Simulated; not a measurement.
```sh
dft run in.yaml --threads 2 --pin off --events-out ev --progress --plain --max-ram 4352MiB
```

```yaml
crystal:
  periodic: [false, false, false]
  atoms:
    - {symbol: B, position_ang: [-0.548172, 0.631284, 0.095596]}
    - {symbol: Si, position_ang: [1.137098, -0.298856, 0.541059]}
    - {symbol: C, position_ang: [0.200251, 0.012952, -1.034793]}
    - {symbol: O, position_ang: [0.225348, 0.100625, -2.386644]}
    - {symbol: H, position_ang: [0.875312, -0.521748, -2.726409]}
    - {symbol: H, position_ang: [-1.498967, 1.308243, 0.316805]}
    - {symbol: H, position_ang: [2.366542, 0.513018, 0.723206]}
    - {symbol: H, position_ang: [1.346501, -1.689936, 1.019750]}
    - {symbol: H, position_ang: [-0.729808, -0.658200, -0.592781]}
basis:
  gaussian: {orbitals: def2-TZVPP}
correlation: {method: ccsd_t}
```

What structure does this define?

Formula CH₅BOSi. The point group is C1. Coordination, clear cases only: 1 O bent.

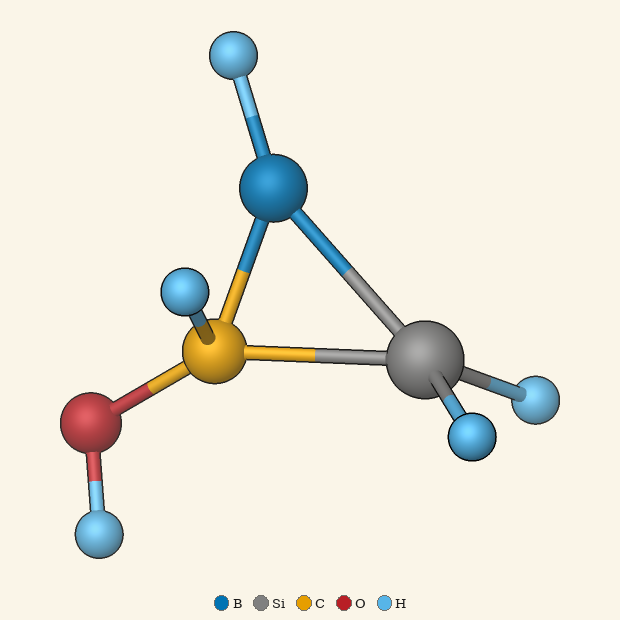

Timing: the CCSD(T)/def2-TZVPP run behind this (9 atoms in its input) needed 74 s of wall time on 2 threads of Arm Neoverse V2. The host was shared, so the time is rough. The program was a development build.
